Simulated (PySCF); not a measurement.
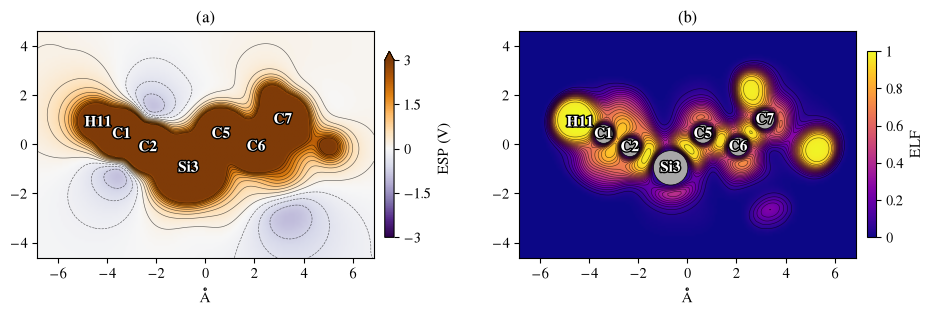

Figure 1: C$_{7}$H$_{13}$FSi$_{2}$. (a) electrostatic potential; (b) electron localisation function on the plane of atoms Si3, C5 and C6. Grey discs cover the atomic cores in the ELF map.

Geometry: GFN2-xTB.

Level of theory: PBE0/pcSseg-1, SCF density, gas phase, non-relativistic in PySCF.

Input

```
{"job": {"kind": "nmr", "xc": "PBE0", "basis": "pcSseg-1"}, "charge": 0, "multiplicity": 1}
C      4.064418     1.978345     0.064900
C      3.142054     1.254501    -0.201019
Si     1.722045     0.130673    -0.608621
C      2.258380    -1.665321    -0.290919
C      0.278676     0.625726     0.535960
C     -0.959510    -0.246995     0.377187
C     -2.172002     0.173162     1.247801
C     -3.309461     0.006359     0.215709
Si    -2.039947    -0.145015    -1.194756
F     -2.111720    -1.504112    -2.075906
H      4.871727     2.612763     0.296275
H      1.356852     0.328746    -2.022844
H      3.171012    -1.899975    -0.830651
H      2.447495    -1.846764     0.763967
H      1.493828    -2.364769    -0.617493
H      0.009773     1.667248     0.346452
H      0.609951     0.582194     1.577917
H     -0.687115    -1.282109     0.605200
H     -2.075775     1.216393     1.547615
H     -2.299955    -0.428440     2.146968
H     -4.010571     0.836852     0.200397
H     -3.886722    -0.900813     0.387502
H     -1.878187     0.898335    -2.188625
```

Command:

```sh
OMP_NUM_THREADS=1 python probes_run.py task.json out
```

What do the fields say about this system?

Answer. The plane passes through C, Si and H nuclei.
C–C (1.20 Å): the ELF peaks at about 0.85 between the atoms; a short, multiple covalent bond.
C–Si (1.86 Å): the ELF peaks at about 0.95 between the atoms; a shared electron pair.
C–H (1.05 Å): the ELF climbs to about 1 towards the hydrogen, as it does in any bond to H; a covalent bond by its length.
C–Si (1.91 Å): the ELF peaks at about 0.95 between the atoms; a shared electron pair.
Outside the dense part of the molecule the potential is most negative (−1.0 V) near F10, which lies off the plane.

Run time: the PBE0/pcSseg-1 NMR shielding run behind this (23 atoms in its input) took 2.4 min on one thread of Arm Neoverse N1, with a peak memory of 1.2 GiB. The host was shared, so the time is rough.
